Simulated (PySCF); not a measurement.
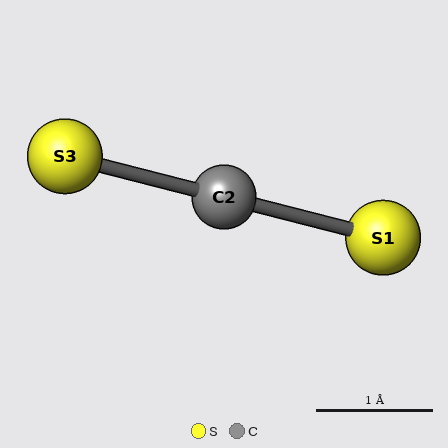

The atoms are numbered. The computed structure is the end point of a PBE0-D3(BJ)/def2-SVP optimisation. No frequency run is at hand to confirm it as a minimum.

List the bonds and their lengths.

```json
{"bond": "S1–C2", "length (Å)": "1.556", "order": "double"}
{"bond": "C2–S3", "length (Å)": "1.556", "order": "double"}
```

Timing: the PBE0-D3(BJ)/def2-SVP geometry optimisation behind this (3 atoms in its input) needed 12 s on one thread (processor not recorded).
